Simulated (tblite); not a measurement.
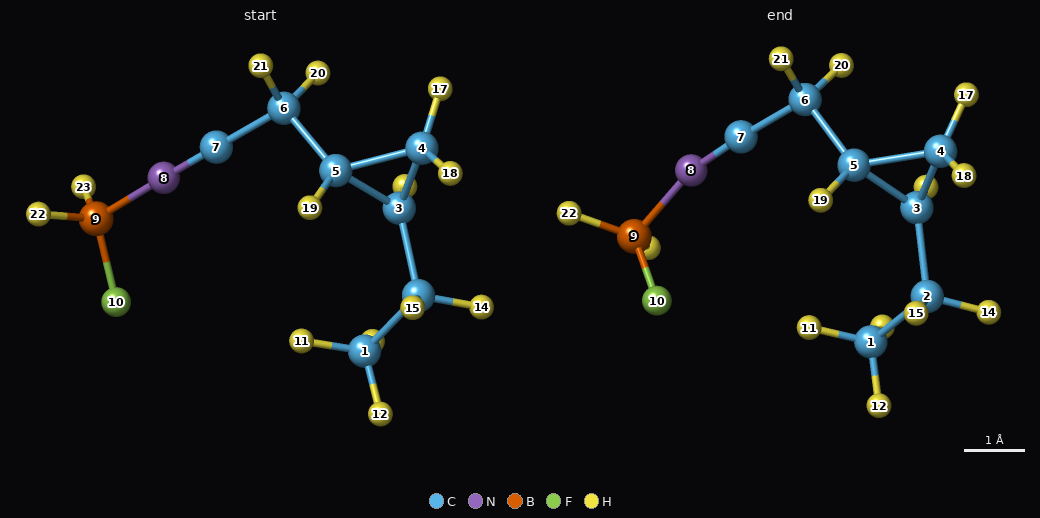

The structure of C₇H₁₃BFN before (left) and after (right) a relaxation, at one scale.

A ball-and-stick model, seen at a tilt.

Theory: tblite, GFN2-xTB geometry optimisation, gas phase. 

Describe what moved and what it gained.

The atom that moves furthest after the best rigid fit is an H atom (1.27 Å). By element the largest moves are H 1.27 Å, F 1.24 Å, B 0.46 Å, C 0.38 Å, N 0.18 Å. Among the contacts that change: B–F 1.455 → 1.398 Å, B–N 1.489 → 1.531 Å, C–H 1.120 → 1.080 Å, C–C 1.467 → 1.431 Å. Bond angles that change, for instance: C–N–B 179.1° → 161.9°, H–C–H 121.3° → 113.6°, C–C–H 120.6° → 113.1°. After 173 geometry steps the energy has fallen by 0.489 eV.

The GFN2-xTB geometry optimisation behind this (23 atoms in its input) took 4 s of wall time on one thread of Intel Xeon at 2.5 GHz, with a peak memory of 0.18 GiB. The host was shared with other jobs.
